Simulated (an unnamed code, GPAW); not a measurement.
# Dielectric function and optical constants of NaCoCl3 (model structure)

Aim: the dielectric function of NaCoCl3 (model structure), and the optical constants that follow from it. The cell was made here by substitution or stacking, whether or not such a phase is known. It was built so: All F replaced by Cl and K replaced by Na in the Pm-3m structure of KCoF3. The cell is first relaxed with the unnamed code.

Main program and level: GPAW 26.7.0; DFT, RPBE, plane-wave PAW (GPAW data sets), scalar-relativistic, RPA, optical limit.

**1. The structure**

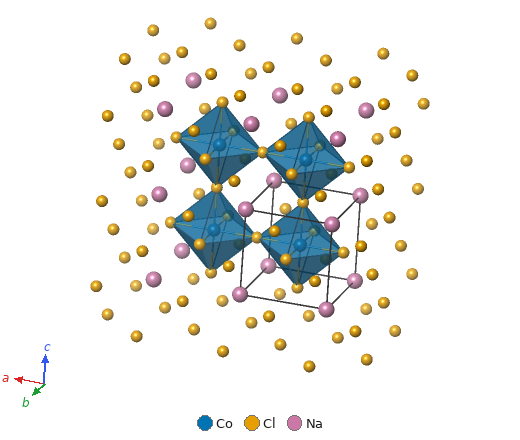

The starting structure, seen from a free direction (cobalt blue, chlorine orange, sodium pink). 2×1×2 cells are drawn. Some periodic images of atoms are drawn too.

**2. Relaxation**

Spectra hang on bond lengths, so the cell is first brought to its minimum.

This step: DFT, RPBE, plane-wave PAW, default files, scalar-relativistic, relaxation (unnamed code).

File input.yaml:

```yaml
crystal:
  lattice:
    - [4.7891244, 0.0, 0.0]
    - [0.0, 4.7891244, 0.0]
    - [0.0, 0.0, 4.7891244]
  atoms:
    - { symbol: Co, position: [0.5, 0.5, 0.5], spin: 2.0 }
    - { symbol: Cl, position: [0.5, 0.5, 0.0] }
    - { symbol: Cl, position: [0.5, 0.0, 0.5] }
    - { symbol: Cl, position: [0.0, 0.5, 0.5] }
    - { symbol: Na, position: [0.0, 0.0, 0.0] }
magnetization:
  spin_polarized: true
kpoints:
  mp_grid: { grid: [5, 5, 5] }
scf:
  occupations: { method: fermi_dirac, width: 0.05 }
hamiltonian:
  xc: rpbe
output:
  forces: true
  stress: true
relax:
  f_tol: 0.02
  max_steps: 50
  cell: {}
```

Command:

```console
$ dft run input.yaml --threads 1 --pin off --max-ram 4096MiB --backend cpu --events-out ev --progress --plain --runs-dir out
```

Numbers of over 12 decimals in the logs are rounded to 6 here.

The program printed:

```text
Engine: dft, aarch64-unknown-linux-gnu
Pseudopotentials: kind: paw
Pseudopotential: Co, paw, valence charge 17, recommended cutoff 420 eV (normal), Co.paw
Pseudopotential: Cl, paw, valence charge 7, recommended cutoff 420 eV (normal), Cl.paw
Pseudopotential: Na, paw, valence charge 9, recommended cutoff 420 eV (normal), Na.paw
Functional definition: RPBE
  parameter kappa = 0.804
  parameter beta = 0.066725
  exchange = rpbe_x(kappa = kappa, mu = beta*pi^2/3)
  correlation = pbe_c(beta = beta)
Crystal: 5 atoms, lattice volume = 109.842 Å³
Basis set: ecut = 420 eV, 2109 PW (Γ), exchange–correlation on 72×72×72 points (8 copies of the dense FFT grid, shifted against one another)
Bands: 30, of which v1, the nominal top of the filled ones, is band 24 counted from 1 (23 counted from 0)
Symmetry: 48 space group operations
Space group: Pm-3m (ITA 221), of the structure as read, at distance tolerance 4.8e-5 Å
Magnetic group: BNS 221.92 (UNI 1594), of the structure as read, at distance tolerance 4.8e-5 Å
k-points: 10 of 125
Non-local potential: Co, projectors of the file, l = 0: 3, l = 1: 2, l = 2: 3, l = 3: 1
Non-local potential: Cl, projectors of the file, l = 0: 2, l = 1: 2, l = 2: 2
Non-local potential: Na, projectors of the file, l = 0: 3, l = 1: 2, l = 2: 1
PAW form: soft (Blöchl's): semilocal exchange-correlation on the pseudo side does not see the compensation charge
PAW frozen core: Co, regenerated for the run's functional, and the local potential with it (the file was generated under x = pbe(κ = 0.804, μ = 0.219515), c = pbe(β = 0.066725))
PAW frozen core: Cl, regenerated for the run's functional, and the local potential with it (the file was generated under x = pbe(κ = 0.804, μ = 0.219515), c = pbe(β = 0.066725))
PAW frozen core: Na, regenerated for the run's functional, and the local potential with it (the file was generated under x = pbe(κ = 0.804, μ = 0.219515), c = pbe(β = 0.066725))
PAW one-centre angular grid: Co, 590 points (default); XC on 64 Gauss nodes
PAW one-centre angular grid: Cl, 110 points (default); XC on 64 Gauss nodes
PAW one-centre angular grid: Na, 110 points (default); XC on 64 Gauss nodes
Initial density: superposition of atomic densities (chi_scale 0.1, normalization cell, long waves kept (reshape's long-wave potential 0.01 eV rms))
Starting moments: Σ|m| = 2 μB on 1 of 5 sites
Initial wavefunctions: pseudopotential atomic-orbital guess
Functional: x = rpbe, c = pbe(β = 0.066725)
SCF iter   1: F=—  HF=-9875.398865 eV  |F-HF|=—  |Δ(HF+E_count)|=         —  Δρ=9.43e-2 (↑7.89e-2 ↓9.43e-2)  dr2=2.68e1  dr2_m=9.48e-2  M=2.046 μB ∫|m|=2.046 μB  β_m=0.30  ethr=3.10e-3  ⟨swp⟩=6.4  Hψ=2620  notcnv=0
Mixer restart at iter 1: flushing history
preconditioner: auto → Kerker (q_TF=auto, 2.368 Å⁻¹)  [metal: Δε(μ)=0.009 eV  Ē_g=9.854 eV  σ=0.050 eV  W_gap=0.04  n_scr=26 (ndim 8)  ℏωp=19.7 eV  f_vac=0.010  D(μ)=11.17/eV (n_scr^D=146)]
spin=Collinear: Kerker preconditioning applied to the charge; magnetization (m = ρ↑ − ρ↓) channel mixes plain (no charge-response kernel on spin).
SCF iter   2: F=—  HF=-9874.816218 eV  |F-HF|=—  |Δ(HF+E_count)|=   5.83e-1  Δρ=2.44e-2 (↑2.44e-2 ↓2.30e-2)  dr2=2.82e0  dr2_m=3.46e-2  M=2.157 μB ∫|m|=2.157 μB  β_m=0.34  ethr=3.10e-3  ⟨swp⟩=3.0  Hψ=1491  notcnv=0  defer=20
SCF iter   3: F=—  HF=-9874.486546 eV  |F-HF|=—  |Δ(HF+E_count)|=   3.30e-1  Δρ=1.75e-2 (↑1.35e-2 ↓1.75e-2)  dr2=9.05e-1  dr2_m=4.20e-2  M=2.165 μB ∫|m|=2.166 μB  β_m=0.58  ethr=3.10e-3  ⟨swp⟩=2.9  Hψ=999  notcnv=0  defer=20
SCF iter   4: F=—  HF=-9874.320750 eV  |F-HF|=—  |Δ(HF+E_count)|=   1.66e-1  Δρ=1.26e-2 (↑7.08e-3 ↓1.26e-2)  dr2=2.24e-1  dr2_m=1.12e-2  M=2.168 μB ∫|m|=2.178 μB  β_m=0.78  ethr=1.93e-3  ⟨swp⟩=3.0  Hψ=1235  notcnv=0  defer=20
SCF iter   5: F=—  HF=-9874.384580 eV  |F-HF|=—  |Δ(HF+E_count)|=         —  Δρ=6.40e-3 (↑1.77e-3 ↓6.40e-3)  dr2=4.67e-2  dr2_m=7.57e-3  M=2.175 μB ∫|m|=2.189 μB  β_m=0.78  ethr=4.77e-4  ⟨swp⟩=2.0  Hψ=978  notcnv=0  defer=21
Mixer restart at iter 5: flushing history
SCF iter   6: F=—  HF=-9874.395095 eV  |F-HF|=—  |Δ(HF+E_count)|=   1.05e-2  Δρ=4.53e-3 (↑4.53e-3 ↓2.57e-3)  dr2=2.87e-2  dr2_m=1.20e-3  M=2.172 μB ∫|m|=2.185 μB  β_m=0.69  ethr=9.93e-5  ⟨swp⟩=2.4  Hψ=1251  notcnv=0  defer=21
SCF iter   7: F=—  HF=-9874.388113 eV  |F-HF|=—  |Δ(HF+E_count)|=   6.98e-3  Δρ=1.93e-3 (↑9.61e-4 ↓1.93e-3)  dr2=7.87e-3  dr2_m=3.33e-4  M=2.174 μB ∫|m|=2.189 μB  β_m=0.69  ethr=6.11e-5  ⟨swp⟩=2.0  Hψ=1250  notcnv=0  defer=21
SCF iter   8: F=—  HF=-9874.388383 eV  |F-HF|=—  |Δ(HF+E_count)|=   2.70e-4  Δρ=5.66e-4 (↑4.20e-4 ↓5.66e-4)  dr2=1.30e-3  dr2_m=4.12e-5  M=2.173 μB ∫|m|=2.188 μB  β_m=0.85  ethr=1.67e-5  ⟨swp⟩=2.2  Hψ=896  notcnv=0  defer=21
SCF iter   9: F=—  HF=-9874.389036 eV  |F-HF|=—  |Δ(HF+E_count)|=   6.53e-4  Δρ=2.28e-4 (↑2.01e-4 ↓2.28e-4)  dr2=2.86e-4  dr2_m=5.48e-6  M=2.173 μB ∫|m|=2.188 μB  β_m=0.79  ethr=2.77e-6  ⟨swp⟩=2.0  Hψ=1080  notcnv=0  defer=21
SCF iter  10: F=—  HF=-9874.389149 eV  |F-HF|=—  |Δ(HF+E_count)|=   1.14e-4  Δρ=1.38e-4 (↑9.76e-5 ↓1.38e-4)  dr2=4.32e-5  dr2_m=6.62e-7  M=2.173 μB ∫|m|=2.188 μB  β_m=0.89  ethr=6.09e-7  ⟨swp⟩=2.0  Hψ=960  notcnv=0  defer=21
SCF iter  11: F=—  HF=-9874.389277 eV  |F-HF|=—  |Δ(HF+E_count)|=   1.28e-4  Δρ=3.33e-5 (↑3.33e-5 ↓2.39e-5)  dr2=2.58e-6  dr2_m=3.20e-8  M=2.173 μB ∫|m|=2.188 μB  β_m=0.95  ethr=9.18e-8  ⟨swp⟩=2.0  Hψ=878  notcnv=0  defer=21
SCF iter  12: F=—  HF=-9874.389280 eV  |F-HF|=—  |Δ(HF+E_count)|=   2.78e-6  Δρ=1.02e-5 (↑9.62e-6 ↓1.02e-5)  dr2=2.93e-7  dr2_m=4.21e-10  M=2.173 μB ∫|m|=2.188 μB  β_m=0.97  ethr=5.49e-9  ⟨swp⟩=2.0  Hψ=1065  notcnv=0  defer=21
SCF iter  13: F=—  HF=-9874.389280 eV  |F-HF|=—  |Δ(HF+E_count)|=   3.52e-7  Δρ=1.97e-6 (↑1.74e-6 ↓1.97e-6)  dr2=1.75e-8  dr2_m=2.58e-10  M=2.173 μB ∫|m|=2.188 μB  β_m=0.99  ethr=6.24e-10  ⟨swp⟩=2.0  Hψ=858  notcnv=0  defer=21
SCF iter  14: F=-9874.389280 eV  HF=-9874.389280 eV  |F-HF|=3.02e-9  |Δ(HF+E_count)|=   7.38e-8  Δρ=6.04e-7 (↑4.09e-7 ↓6.04e-7)  dr2=1.35e-9  dr2_m=3.24e-11  M=2.173 μB ∫|m|=2.188 μB  ethr=3.72e-11  ⟨swp⟩=1.9  Hψ=1688  notcnv=0
SCF 1 converged in 14 iterations: F = -9874.389280 eV  dr2 = 1.35e-9
  greatest PAW one-centre occupation: 1.003 electrons in one spin orbital (limit 2), on the Co atom at site 0 (counted from 0), in its partial waves of l = 1
relax step   1: F+E_penalty+E_count = -9874.38928025 eV  Δ(F+E_penalty+E_count) = +0.000e0 eV  max|allowed force component| = 2.335e-28 eV/Å  Δτ_max = 0.0000 Å  P = +1.808 GPa  Ω = 109.842 Å³  (14 SCF iters, dr2 threshold 1.00e-7 eV, accepted)
[...]
relax step   4: F+E_penalty+E_count = -9874.42571542 eV  Δ(F+E_penalty+E_count) = -7.161e-3 eV  max|allowed force component| = 1.629e-29 eV/Å  Δτ_max = 0.0000 Å  P = +0.788 GPa  Ω = 116.710 Å³  energy of the carried Pulay correction = -1.217e-3 eV  (22 SCF iters, dr2 threshold 1.90e-7 eV, accepted)
[...]
relax step   5: F+E_penalty+E_count = -9874.43299655 eV  Δ(F+E_penalty+E_count) = -7.281e-3 eV  max|allowed force component| = 6.700e-29 eV/Å  Δτ_max = 0.0000 Å  P = -0.108 GPa  Ω = 120.268 Å³  energy of the carried Pulay correction = -1.819e-3 eV  (7 SCF iters, dr2 threshold 5.00e-7 eV, accepted)
[...]
relax step   6: F+E_penalty+E_count = -9874.43320854 eV  Δ(F+E_penalty+E_count) = -2.120e-4 eV  max|allowed force component| = 1.741e-29 eV/Å  Δτ_max = 0.0000 Å  P = +0.008 GPa  Ω = 119.827 Å³  energy of the carried Pulay correction = -1.745e-3 eV  (7 SCF iters, dr2 threshold 2.93e-8 eV, accepted)
Initial wavefunctions: pseudopotential atomic-orbital guess (no wavefunctions were taken with the density)
iter 1 solved again at ethr=3.62e-7 eV; its pass at ethr=3.10e-3 eV (dr2=1.70e-4 eV) is discarded
SCF iter   1: F=—  HF=-9874.400450 eV  |F-HF|=—  |Δ(HF+E_count)|=         —  Δρ=4.07e-4 (↑4.07e-4 ↓3.86e-4)  dr2=5.34e-5  dr2_m=2.54e-5  M=2.969 μB ∫|m|=2.977 μB  β_m=0.65  ethr=3.62e-7  ⟨swp⟩=3.0  Hψ=4216  notcnv=0
preconditioner: auto → none  [metal: Δε(μ)=0.055 eV  Ē_g=10.250 eV  σ=0.050 eV  W_gap=0.25  n_scr=18 (ndim 8)  ℏωp=18.9 eV  f_vac=0.164  D(μ)=9.10/eV (n_scr^D=92)]
SCF iter   2: F=—  HF=-9874.430595 eV  |F-HF|=—  |Δ(HF+E_count)|=   3.01e-2  Δρ=1.52e-4 (↑1.52e-4 ↓1.35e-4)  dr2=2.15e-5  dr2_m=2.84e-6  M=2.969 μB ∫|m|=2.976 μB  β_m=0.49  ethr=1.14e-7  ⟨swp⟩=2.0  Hψ=1116  notcnv=0
SCF iter   3: F=—  HF=-9874.433881 eV  |F-HF|=—  |Δ(HF+E_count)|=   3.29e-3  Δρ=8.64e-5 (↑8.64e-5 ↓7.95e-5)  dr2=3.85e-6  dr2_m=9.17e-7  M=2.969 μB ∫|m|=2.976 μB  β_m=0.62  ethr=4.57e-8  ⟨swp⟩=2.0  Hψ=980  notcnv=0
SCF iter   4: F=—  HF=-9874.435434 eV  |F-HF|=—  |Δ(HF+E_count)|=   1.55e-3  Δρ=4.71e-5 (↑4.20e-5 ↓4.71e-5)  dr2=5.17e-6  dr2_m=7.15e-8  M=2.969 μB ∫|m|=2.976 μB  β_m=0.48  ethr=8.19e-9  ⟨swp⟩=2.0  Hψ=1080  notcnv=0
SCF iter   5: F=—  HF=-9874.435507 eV  |F-HF|=—  |Δ(HF+E_count)|=   7.37e-5  Δρ=1.63e-5 (↑8.63e-6 ↓1.63e-5)  dr2=2.22e-7  dr2_m=1.08e-7  M=2.969 μB ∫|m|=2.976 μB  β_m=0.74  ethr=8.19e-9  ⟨swp⟩=2.1  Hψ=1071  notcnv=0
SCF iter   6: F=—  HF=-9874.435515 eV  |F-HF|=—  |Δ(HF+E_count)|=   7.95e-6  Δρ=1.00e-5 (↑6.87e-6 ↓1.00e-5)  dr2=5.86e-8  dr2_m=6.68e-8  M=2.968 μB ∫|m|=2.976 μB  β_m=0.87  ethr=4.73e-10  ⟨swp⟩=2.0  Hψ=1012  notcnv=0
SCF iter   7: F=—  HF=-9874.435517 eV  |F-HF|=—  |Δ(HF+E_count)|=   1.17e-6  Δρ=3.77e-6 (↑3.77e-6 ↓2.61e-6)  dr2=1.63e-8  dr2_m=3.86e-9  M=2.968 μB ∫|m|=2.976 μB  β_m=0.79  ethr=1.25e-10  ⟨swp⟩=2.0  Hψ=1081  notcnv=0
SCF iter   8: F=—  HF=-9874.435517 eV  |F-HF|=—  |Δ(HF+E_count)|=   7.65e-9  Δρ=6.92e-7 (↑6.92e-7 ↓4.66e-7)  dr2=1.72e-9  dr2_m=1.85e-10  M=2.968 μB ∫|m|=2.976 μB  β_m=0.80  ethr=3.46e-11  ⟨swp⟩=2.0  Hψ=992  notcnv=0
SCF iter   9: F=—  HF=-9874.435220 eV  |F-HF|=—  |Δ(HF+E_count)|=   2.96e-4  Δρ=4.41e-6 (↑4.41e-6 ↓3.92e-6)  dr2=5.41e-8  dr2_m=1.41e-9  M=2.968 μB ∫|m|=2.976 μB  β_m=0.80  ethr=3.67e-12  ⟨swp⟩=4.0  Hψ=1605  notcnv=0
SCF iter  10: F=—  HF=-9874.435220 eV  |F-HF|=—  |Δ(HF+E_count)|=   1.15e-7  Δρ=3.85e-6 (↑3.85e-6 ↓3.39e-6)  dr2=4.43e-8  dr2_m=1.06e-9  M=2.968 μB ∫|m|=2.976 μB  β_m=0.90  ethr=3.67e-12  ⟨swp⟩=2.0  Hψ=1000  notcnv=0
SCF iter  11: F=—  HF=-9874.435220 eV  |F-HF|=—  |Δ(HF+E_count)|=   2.15e-7  Δρ=3.12e-6 (↑3.12e-6 ↓2.74e-6)  dr2=2.80e-8  dr2_m=6.97e-10  M=2.968 μB ∫|m|=2.976 μB  β_m=0.95  ethr=3.67e-12  ⟨swp⟩=2.0  Hψ=1000  notcnv=0
SCF iter  12: F=—  HF=-9874.435221 eV  |F-HF|=—  |Δ(HF+E_count)|=   3.01e-7  Δρ=1.29e-6 (↑1.29e-6 ↓1.13e-6)  dr2=4.82e-9  dr2_m=1.14e-10  M=2.968 μB ∫|m|=2.976 μB  β_m=0.98  ethr=3.67e-12  ⟨swp⟩=2.5  Hψ=1053  notcnv=0
SCF iter  13: F=—  HF=-9874.435221 eV  |F-HF|=—  |Δ(HF+E_count)|=   6.24e-8  Δρ=2.47e-8 (↑2.13e-8 ↓2.47e-8)  dr2=1.54e-12  dr2_m=1.28e-14  M=2.968 μB ∫|m|=2.976 μB  β_m=0.87  ethr=3.67e-12  ⟨swp⟩=2.0  Hψ=1000  notcnv=0
SCF iter  14: F=-9874.435221 eV  HF=-9874.435221 eV  |F-HF|=1.98e-10  |Δ(HF+E_count)|=  2.33e-10  Δρ=8.98e-8 (↑8.13e-8 ↓8.98e-8)  dr2=2.22e-11  dr2_m=1.62e-12  M=2.968 μB ∫|m|=2.976 μB  ethr=1.00e-12  ⟨swp⟩=2.1  Hψ=1868  notcnv=0
SCF 7 converged in 14 iterations: F = -9874.435221 eV  dr2 = 2.22e-11
relax step   7: F+E_penalty+E_count = -9874.43522081 eV  Δ(F+E_penalty+E_count) = -2.012e-3 eV  max|allowed force component| = 2.081e-29 eV/Å  Δτ_max = 0.0000 Å  P = +0.026 GPa  Ω = 119.827 Å³  stress off target by 2.56e-2 GPa  SCF on the basis re-selected at this cell (its energy is not comparable with the rows above)  (14 SCF iters)
basis re-selected at this cell: Δ(F+E_penalty+E_count) = -2.012e-3 eV, ΔP = +0.018 GPa vs the last step (what re-selecting the basis moved, of the pressure what is left beyond the Pulay correction that the steps carried, after the strain that the cell walked since its last selection, with what the two solves' SCF thresholds leave and, on support functions, any second-order correction that the steps lacked; it is no m [...]
SCF converged after 14 iterations
Magnetization: 2.9683 μB (24.9842 up, 22.0158 down)
Absolute magnetization: 2.9758 μB (∫|ρ↑−ρ↓|, with the PAW one-centre terms)
Spin contamination: 0.0090 ħ² per cell (⟨S²⟩ above its minimum at these occupations)
Per-site moments (μB) at R_I (Å): [(2.540376, 1.016824), (0.100724, 1.016824), (0.100724, 1.016824), (0.100724, 1.016824), (0.000700332, 1.438007)]
Free energy (F): -9874.435221 eV
Harris-Foulkes:  -9874.435221 eV  (|F-HF|=1.98e-10)
Internal energy: -9874.368133 eV  (E = F + TS)
E sigma→0 (E₀):  -9874.401677 eV
Entropy (-TS):   -0.067088 eV (-13.418 meV/atom)
Fermi energy:    3.629259 eV
--- Per-component energies (eV) ---
  E_band       = -767.911162
  E_kinetic    = 1045.179930
  E_local      = -6894.157317  (includes V_loc(G=0)·N_el)
  E_nonlocal   = 663.678857
  E_hartree    = 2777.623812
  E_xc         = -516.508973
  E_vxc        = -615.384388  (∫ρ·V_xc dr)
  E_paw        = -3777.683998  (= ΣΔE_a)
  E_vpaw       = -522.476331  (= ΣTr[D̂ρ^β])
  E_aug_tail   = 0.000322  (compensation charges beyond the density's cutoff)
  E_ewald      = -3172.303649
  E_core_change = -0.197118  (= ΣΔE_core)
  E_smearing   = -0.067088  (= −TS)
  E_closure    = 0.000000  (closes the sum)
  Σ components = -9874.435221   (vs F -9874.435221, Δ=0.00e0)
--- Forces (eV/Å), atoms counted from 1 ---
  atom   1  Co     0.00000000     0.00000000     0.00000000
  atom   2  Cl    -0.00000000    -0.00000000     0.00000000
  atom   3  Cl     0.00000000     0.00000000    -0.00000000
  atom   4  Cl     0.00000000    -0.00000000     0.00000000
  atom   5  Na    -0.00000000    -0.00000000    -0.00000000
  max |Σ_I F_I| component: 2.22e-29 eV/Å
--- Stress (GPa, compression-positive) ---
        0.025562      -0.000000      -0.000000
       -0.000000       0.025562      -0.000000
       -0.000000      -0.000000       0.025562
  P = ⅓ Tr σ = 0.0256 GPa (0.256 kbar)
--- Relaxed structure (6 steps of the walk, 6 accepted, 1 SCFs on fresh bases) ---
  F+E_penalty+E_count = -9874.43522081 eV   max|allowed force component| = 2.081e-29 eV/Å   (the final SCF, on the basis selected at the relaxed cell)
  cell:  # Å, volume = 119.8273 Å³
    - [4.930057, 0, 0]
    - [0, 4.930057, 0.0]
    - [0, 0.0, 4.930057]
  atoms:
    - { symbol: Co, position: [0.5, 0.5, 0.5] }
    - { symbol: Cl, position: [0.5, 0.5, 0] }
    - { symbol: Cl, position: [0.5, 0, 0.5] }
    - { symbol: Cl, position: [0, 0.5, 0.5] }
    - { symbol: Na, position: [0, 0, 0] }
```

Run time: 42 s. Hardware: 1 thread of Arm Neoverse V2, shared host; peak memory 0.4 GiB.

Step by step:

```tsv
step	energy less that of the first step (eV)	largest force component (eV/Å)	pressure (GPa)	volume (Å³)
1	0.0000	0.0000	1.81	109.84
2	-0.0210	0.0000	0.90	112.41
3	-0.0293	0.0000	0.28	115.05
4	-0.0364	0.0000	0.79	116.71
5	-0.0437	0.0000	-0.11	120.27
6	-0.0439	0.0000	0.01	119.83
7*	-0.0459	0.0000	0.03	119.83
```

Relaxation steps marked * repeat the geometry before them on a plane-wave basis chosen anew for their cell, so energy and pressure can jump there.

The run keeps the 48 symmetry operations that it works with, so distortions that break them were not tested.

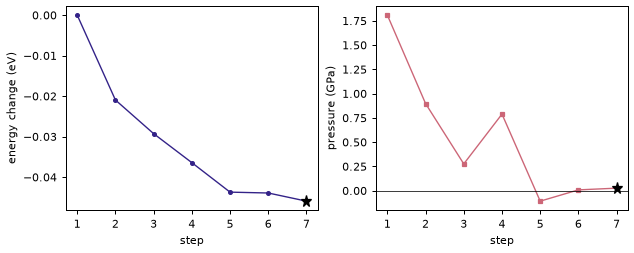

Energy and pressure along the relaxation. Stars mark steps on a basis chosen anew.

```tsv
conventional cell, symmetrised	before	after	change
a (Å)	4.789	4.930	+2.9 %
b (Å)	4.789	4.930	+2.9 %
c (Å)	4.789	4.930	+2.9 %
volume (Å³/atom)	21.97	23.97	+9.1 %
```

The relaxed structure:

```xyz
5
Lattice="4.9301 0.0000 0.0000 0.0000 4.9301 0.0000 0.0000 0.0000 4.9301" Properties=species:S:1:pos:R:3 pbc="T T T"
Co    2.4650    2.4650    2.4650
Cl    2.4650    2.4650    0.0000
Cl    2.4650    0.0000    2.4650
Cl    0.0000    2.4650    2.4650
Na    0.0000    0.0000    0.0000
```

The relaxation ends with a pressure of 0.03 GPa.

(Part 1 of 3 ends here.)

[Machine, clock and banner lines and Python warnings are left out of the logs.]

[Logs are printed without paths, hosts, clocks, repeated set-up lines and the standing remarks that a program may print on its own settings, such as how far it seeks lower states.]

[Hosts, paths, dates, database ids (printed as entryN), source tags and the programs' standing remarks are cut or masked in the printed files.]
